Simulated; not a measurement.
## Run report: C2H6In, geometry relaxation

C2H6In, multiplicity 2, SMILES C[In]C, computed with wB97X-V/def2-SVP, UKS, core potentials def2-SVP.

The geometry comes from this level: PBE0-D4/def2-TZVP. Figures and captions count atoms from 1; the log counts them from 0 in places.

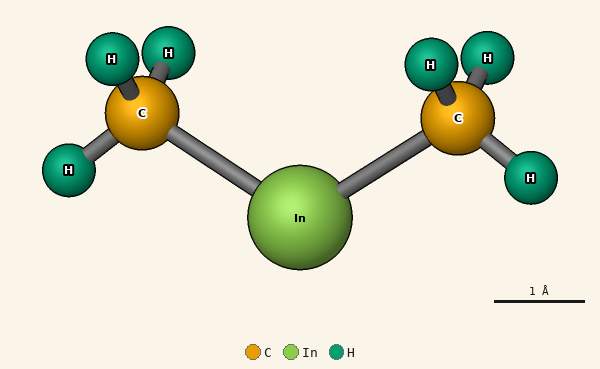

Figure 1. The starting structure (ball-and-stick view, seen at a tilt). Sticks mark near contacts. Bond lengths as drawn: C–H 1.09 Å and C–In 2.20 Å.

Input
```yaml
crystal:
  periodic: [false, false, false]
  atoms:
    - {symbol: C, position_ang: [0.456290, 1.815870, 0.183390]}
    - {symbol: In, position_ang: [0.277560, 0.050300, -1.113490]}
    - {symbol: C, position_ang: [-0.450470, -1.814830, -0.206650]}
    - {symbol: H, position_ang: [-0.527030, 2.036110, 0.607180]}
    - {symbol: H, position_ang: [0.821920, 2.686500, -0.358540]}
    - {symbol: H, position_ang: [1.143860, 1.578810, 0.999510]}
    - {symbol: H, position_ang: [-1.445190, -1.633350, 0.208840]}
    - {symbol: H, position_ang: [-0.500920, -2.628420, -0.928380]}
    - {symbol: H, position_ang: [0.223960, -2.091000, 0.608130]}
basis:
  gaussian: {orbitals: def2-SVP}
magnetization: {spin_polarized: true, initial_magnetization: 1}
hamiltonian: {xc: {name: wB97X-V}}
relax: {}
```

Machine: 1 thread of AMD EPYC (Zen 4), 64 GiB of memory available, shared host.

Run as:
```bash
dft run input.yaml --threads 1 --pin off --max-ram 3480MiB --events-out events.jsonl --progress --plain --runs-dir runs
```

Log
```
The last accepted step is kept in runs//last_step.txt (removed where the run ends without a failure and the disk answers)
Functional definition: wB97X-V
  name "wB97X-V"
  parameter omega = 0.3/bohr
  parameter cx = 0.167
  parameter cx1 = 0.603
  parameter cx2 = 1.194
  parameter css0 = 0.556
  parameter css1 = -0.257
  parameter cos0 = 1.219
  parameter cos1 = -1.850
  parameter b = 6.0
  parameter c = 0.01
  exchange = spin_sum(e_x_unif_sr(omega)*poly(b97_u_x, 1 - cx, cx1, cx2)) + cx*exact_x_sr(omega) + exact_x_lr(omega)
  correlation = spin_sum(e_c_pw_same_spin*poly(b97_u_same, css0, css1))
      + integral(e_c_pw_opposite_spin*poly(b97_u_opposite, cos0, cos1)) + vv10(b, c)
1023 factors; integrals over basis functions are off by at most 3.3e-4 eV
318 factors; integrals over basis functions are off by at most 1.3e-6 eV
mean field evaluation 1: about -7336.2681 eV, gradient 3.1e1 eV
mean field evaluation 2: about -7338.5112 eV, gradient 2.4e1 eV
mean field evaluation 4: about -7341.5669 eV, gradient 5.1e-1 eV
mean field evaluation 8: about -7341.5895 eV, gradient 3.1e-2 eV
mean field evaluation 16: about -7341.5895 eV, gradient 4.0e-5 eV
mean field -7341.58954001 eV, -269.7984392871 hartree, gradient 4.0e-5 eV, S^2 0.754666; 0 other end points of the search recorded, 0 dependent functions left out
the calculation of the forces begins
reference -7341.58953921 eV, -269.7984392578 hartree; 20, 19 occupied and 64, 65 virtual orbitals, 1023 factors
relax step   1: F+E_penalty+E_count = -7341.58954001 eV  Δ(F+E_penalty+E_count) = +0.000e0 eV  max|allowed force component| = 3.587e-1 eV/Å  Δτ_max = 0.0000 Å  (29 SCF iters, accepted)
these checks for a lower state are left out or cut short: starts, cluster_reference, orbital_swaps, neighbouring_geometries, increment
1023 factors; integrals over basis functions are off by at most 3.4e-4 eV
318 factors; integrals over basis functions are off by at most 1.3e-6 eV
mean field -7341.60122922 eV, -269.7988688576 hartree, gradient 3.7e-5 eV, S^2 0.754752; 0 other end points of the search recorded, 0 dependent functions left out
the calculation of the forces begins
reference -7341.60122839 eV, -269.7988688273 hartree; 20, 19 occupied and 64, 65 virtual orbitals, 1023 factors
relax step   2: F+E_penalty+E_count = -7341.60122922 eV  Δ(F+E_penalty+E_count) = -1.169e-2 eV  max|allowed force component| = 1.149e-1 eV/Å  Δτ_max = 0.0127 Å  (32 SCF iters, accepted)
these checks for a lower state are left out or cut short: starts, cluster_reference, orbital_swaps, neighbouring_geometries, increment
1023 factors; integrals over basis functions are off by at most 3.5e-4 eV
318 factors; integrals over basis functions are off by at most 1.3e-6 eV
mean field -7341.60194563 eV, -269.7988951852 hartree, gradient 2.3e-5 eV, S^2 0.754718; 0 other end points of the search recorded, 0 dependent functions left out
the calculation of the forces begins
reference -7341.60194480 eV, -269.7988951549 hartree; 20, 19 occupied and 64, 65 virtual orbitals, 1023 factors
relax step   3: F+E_penalty+E_count = -7341.60194563 eV  Δ(F+E_penalty+E_count) = -7.164e-4 eV  max|allowed force component| = 3.421e-2 eV/Å  Δτ_max = 0.0126 Å  (28 SCF iters, accepted)
these checks for a lower state are left out or cut short: starts, cluster_reference, orbital_swaps, neighbouring_geometries, increment
1023 factors; integrals over basis functions are off by at most 3.5e-4 eV
318 factors; integrals over basis functions are off by at most 1.3e-6 eV
mean field evaluation 32: about -7341.6023 eV, gradient 3.0e-4 eV
mean field -7341.60225597 eV, -269.7989065902 hartree, gradient 1.6e-5 eV, S^2 0.754712; 0 other end points of the search recorded, 0 dependent functions left out
the calculation of the forces begins
reference -7341.60225515 eV, -269.7989065599 hartree; 20, 19 occupied and 64, 65 virtual orbitals, 1023 factors
relax step   4: F+E_penalty+E_count = -7341.60225597 eV  Δ(F+E_penalty+E_count) = -3.103e-4 eV  max|allowed force component| = 1.203e-2 eV/Å  Δτ_max = 0.0070 Å  (28 SCF iters, accepted)
these checks for a lower state are left out or cut short: starts, cluster_reference, orbital_swaps, neighbouring_geometries, increment
1023 factors; integrals over basis functions are off by at most 3.5e-4 eV
318 factors; integrals over basis functions are off by at most 1.3e-6 eV
mean field -7341.60226587 eV, -269.7989069540 hartree, gradient 2.4e-5 eV, S^2 0.754689; 0 other end points of the search recorded, 0 dependent functions left out
the calculation of the forces begins
reference -7341.60226505 eV, -269.7989069237 hartree; 20, 19 occupied and 64, 65 virtual orbitals, 1023 factors
relax step   5: F+E_penalty+E_count = -7341.60226587 eV  Δ(F+E_penalty+E_count) = -9.899e-6 eV  max|allowed force component| = 1.931e-3 eV/Å  Δτ_max = 0.0010 Å  (26 SCF iters, accepted)
```

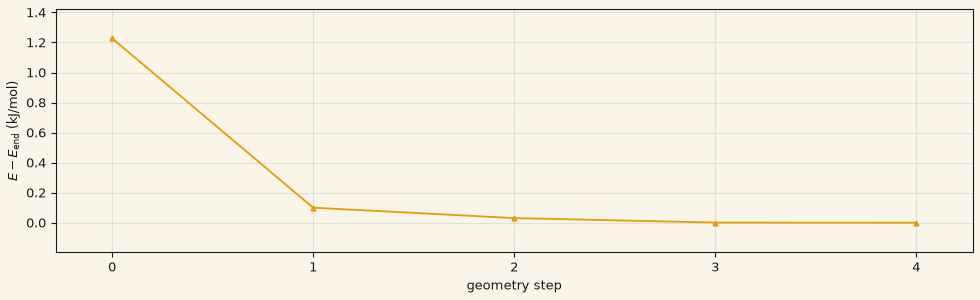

Figure 2. Progress of the relaxation, step by step (the first geometry is step 0 here and step 1 in the log).

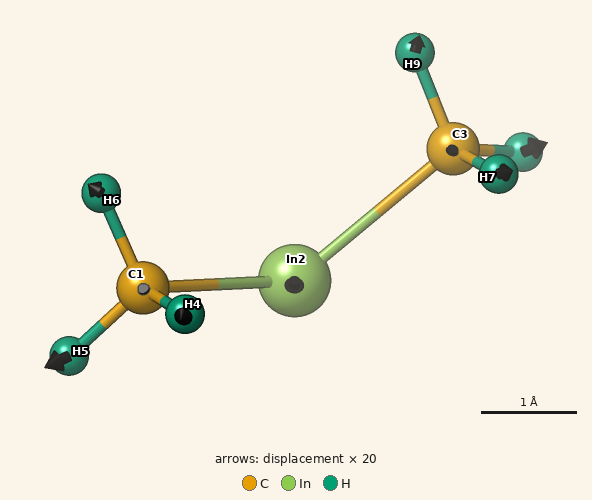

Figure 3. The starting structure with the displacements as black arrows, magnified 20 times (ball-and-stick view, seen at a tilt). The two geometries are laid on each other by the best rigid fit. The largest moves after the best rigid fit, 0.015 Å, are those of H5 and H8. By element the largest moves are H 0.015 Å, In 0.011 Å, C 0.005 Å. Distances before and after: C1–H4 1.093 → 1.104 Å. The energy falls by 1.23 kJ/mol in 4 geometry steps. Largest force component: 0.36 eV/Å at the start, 0.0019 eV/Å at the end. (Atoms are counted from 1 in the order of the input.)

```
1023 factors; integrals over basis functions are off by at most 3.5e-4 eV
318 factors; integrals over basis functions are off by at most 1.3e-6 eV
mean field -7341.60226587 eV, -269.7989069540 hartree, gradient 2.4e-5 eV, S^2 0.754689; 1 other end points of the search recorded, 0 dependent functions left out
the calculation of the forces begins
reference -7341.60226505 eV, -269.7989069237 hartree; 20, 19 occupied and 64, 65 virtual orbitals, 1023 factors
Total energy: -7341.60226505 eV, -269.7989069237 hartree
Atom 0 at     0.457040     1.814697     0.178574 Å, force    -0.000425    -0.000558     0.001353 eV/Å
Atom 1 at     0.280198     0.050776    -1.124063 Å, force     0.000114     0.000018    -0.000427 eV/Å
Atom 2 at    -0.448918    -1.813230    -0.211142 Å, force    -0.000243     0.000421     0.001440 eV/Å
Atom 3 at    -0.532107     2.043044     0.611837 Å, force    -0.001759    -0.000394    -0.000847 eV/Å
Atom 4 at     0.826056     2.701145    -0.357942 Å, force    -0.000113    -0.000910    -0.000507 eV/Å
Atom 5 at     1.148600     1.582616     1.006926 Å, force     0.001470    -0.001253    -0.000118 eV/Å
Atom 6 at    -1.452793    -1.637782     0.212810 Å, force    -0.001298     0.001291    -0.000671 eV/Å
Atom 7 at    -0.504532    -2.642975    -0.931033 Å, force     0.000322     0.000948    -0.000313 eV/Å
Atom 8 at     0.226437    -2.098301     0.614025 Å, force     0.001931     0.000437     0.000089 eV/Å
Dipole moment:    -0.010766    -0.001951     0.043186 e Å
```

Trajectory as extended XYZ (Å, eV, eV/Å), 5 frames, from step=1 to step=5
```
9
Properties=species:S:1:pos:R:3:forces:R:3 step=1 energy=-7341.58954
C     0.4563    1.8159    0.1834   -0.0374  -0.3403  -0.2389
In    0.2776    0.0503   -1.1135    0.0142   0.0025  -0.0565
C    -0.4505   -1.8148   -0.2067    0.1373   0.3587  -0.1637
H    -0.5270    2.0361    0.6072   -0.3046   0.0954   0.1571
H     0.8219    2.6865   -0.3585    0.1267   0.3207  -0.1663
H     1.1439    1.5788    0.9995    0.2156  -0.0474   0.2795
H    -1.4452   -1.6334    0.2088   -0.3220   0.0276   0.1485
H    -0.5009   -2.6284   -0.9284   -0.0275  -0.3026  -0.2329
H     0.2240   -2.0910    0.6081    0.1977  -0.1146   0.2732
9
Properties=species:S:1:pos:R:3:forces:R:3 step=2 energy=-7341.60123
C     0.4566    1.8150    0.1810   -0.0076  -0.1075  -0.0934
In    0.2806    0.0509   -1.1258   -0.0088  -0.0016   0.0348
C    -0.4496   -1.8138   -0.2089    0.0480   0.1149  -0.0695
H    -0.5310    2.0413    0.6115   -0.0832   0.0229   0.0386
H     0.8247    2.6962   -0.3586    0.0332   0.0903  -0.0359
H     1.1474    1.5817    1.0056    0.0592  -0.0159   0.0722
H    -1.4512   -1.6368    0.2123   -0.0863   0.0110   0.0370
H    -0.5031   -2.6381   -0.9306   -0.0106  -0.0862  -0.0548
H     0.2255   -2.0964    0.6133    0.0560  -0.0280   0.0711
9
Properties=species:S:1:pos:R:3:forces:R:3 step=3 energy=-7341.60195
C     0.4578    1.8161    0.1772   -0.0074  -0.0142   0.0149
In    0.2802    0.0508   -1.1240    0.0086   0.0015  -0.0342
C    -0.4489   -1.8145   -0.2128   -0.0007   0.0127   0.0177
H    -0.5331    2.0390    0.6098    0.0086   0.0066   0.0056
H     0.8263    2.7071   -0.3527   -0.0046  -0.0233  -0.0075
H     1.1485    1.5786    1.0050   -0.0058   0.0104   0.0021
H    -1.4519   -1.6335    0.2114    0.0043  -0.0107   0.0037
H    -0.5071   -2.6494   -0.9270    0.0071   0.0237  -0.0025
H     0.2282   -2.0942    0.6131   -0.0100  -0.0068   0.0003
9
Properties=species:S:1:pos:R:3:forces:R:3 step=4 energy=-7341.60226
C     0.4572    1.8152    0.1787   -0.0022  -0.0117  -0.0048
In    0.2804    0.0508   -1.1247   -0.0013  -0.0002   0.0051
C    -0.4491   -1.8137   -0.2111    0.0038   0.0120  -0.0022
H    -0.5324    2.0426    0.6116   -0.0004   0.0008   0.0011
H     0.8261    2.7019   -0.3573    0.0003  -0.0001  -0.0014
H     1.1488    1.5822    1.0067    0.0002   0.0006   0.0013
H    -1.4529   -1.6373    0.2126   -0.0008  -0.0007   0.0010
H    -0.5048   -2.6438   -0.9305    0.0004   0.0003  -0.0014
H     0.2267   -2.0979    0.6140   -0.0001  -0.0009   0.0011
9
Properties=species:S:1:pos:R:3:forces:R:3 step=5 energy=-7341.60227
C     0.4570    1.8147    0.1786   -0.0004  -0.0006   0.0014
In    0.2802    0.0508   -1.1241    0.0001   0.0000  -0.0004
C    -0.4489   -1.8132   -0.2111   -0.0002   0.0004   0.0014
H    -0.5321    2.0430    0.6118   -0.0018  -0.0004  -0.0008
H     0.8261    2.7011   -0.3579   -0.0001  -0.0009  -0.0005
H     1.1486    1.5826    1.0069    0.0015  -0.0013  -0.0001
H    -1.4528   -1.6378    0.2128   -0.0013   0.0013  -0.0007
H    -0.5045   -2.6430   -0.9310    0.0003   0.0009  -0.0003
H     0.2264   -2.0983    0.6140    0.0019   0.0004   0.0001
```

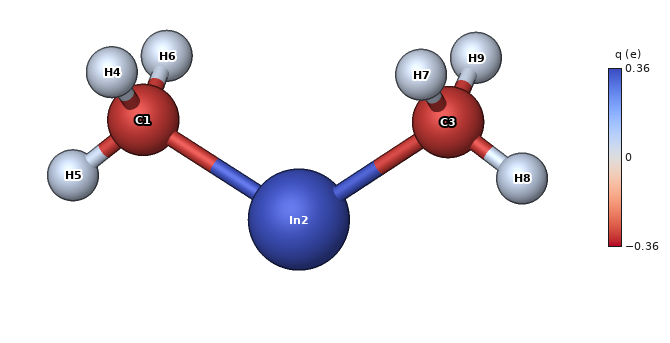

Figure 4. Mulliken charges, as the colour of each atom (ball-and-stick view, seen at a tilt; atoms are numbered from 1 in the order of the input). By element: C −0.32, In +0.34 and H +0.04 to +0.05 e.

Key numbers

```tsv
quantity	value
outcome	converged
total energy	−269.798907 hartree
basis functions	84
largest force	0.002 eV/Å
⟨S²⟩	0.755
SCF solution under orbital rotations	stable
dipole moment	0.21 D
wall time	51 s
peak memory	0.38 GiB
```
